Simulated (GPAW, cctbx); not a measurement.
# Convergence of structure factors with the k-point mesh: K₂WBr₆

K₂WBr₆ (space group Fm3̄m, No. 225), with a = 10.558 Å. Three structure factors of the conventional cell, by PBE in GPAW, with meshes from 1 × 1 × 1 to 3 × 3 × 3 at a cutoff of 450 eV. The geometry is the one relaxed with PBE.

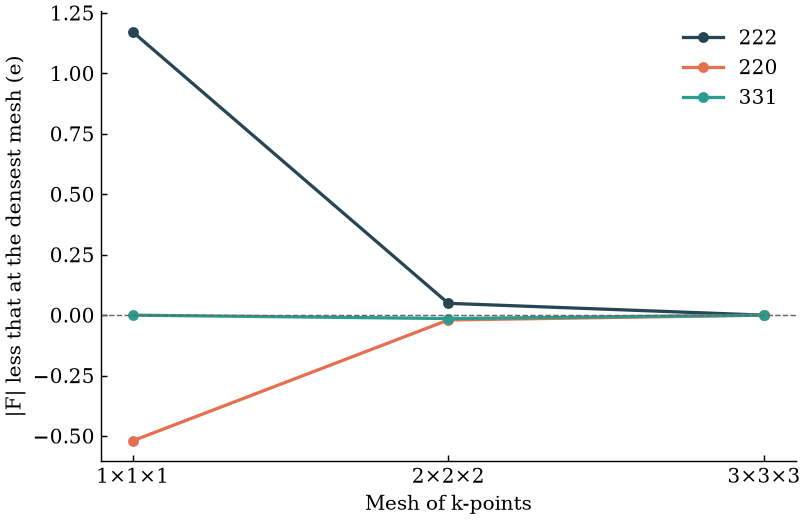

At 1 × 1 × 1 the worst of the three is off by 1.172 e from the last run. From 2 × 2 × 2 on, all three stay within 0.05 e of it. Bonding changes these structure factors by 2.13, 1.51 and 0.82 e, against which the error of the coarsest run isn't small.

Values given without a source come from calculations.

Wall times of the underlying runs (K2WBr6), on shared hosts:

| program | run | level | atoms | k-mesh | cutoff | hardware | runs | wall time |
| --- | --- | --- | --- | --- | --- | --- | --- | --- |
| GPAW | SCF and density | PBE | 9 | 3×3×3 | 450 eV | 4 MPI ranks of Intel Xeon Platinum 8488C (Sapphire Rapids) | 1 | 30 s |
| cctbx | structure factors | – | – | – | – | 1 thread of Intel Xeon Platinum 8488C (Sapphire Rapids) | 3 | 0.33 to 0.41 s each |
| GPAW | SCF and density | PBE | 9 | 1×1×1 | 450 eV | 4 MPI ranks of Intel Xeon Platinum 8488C (Sapphire Rapids) | 1 | 14 s |
| GPAW | SCF and density | PBE | 9 | 2×2×2 | 450 eV | 4 MPI ranks of Intel Xeon Platinum 8488C (Sapphire Rapids) | 1 | 15 s |

Each time is that of one step. Some steps read the files of earlier runs, which need not all be listed here.
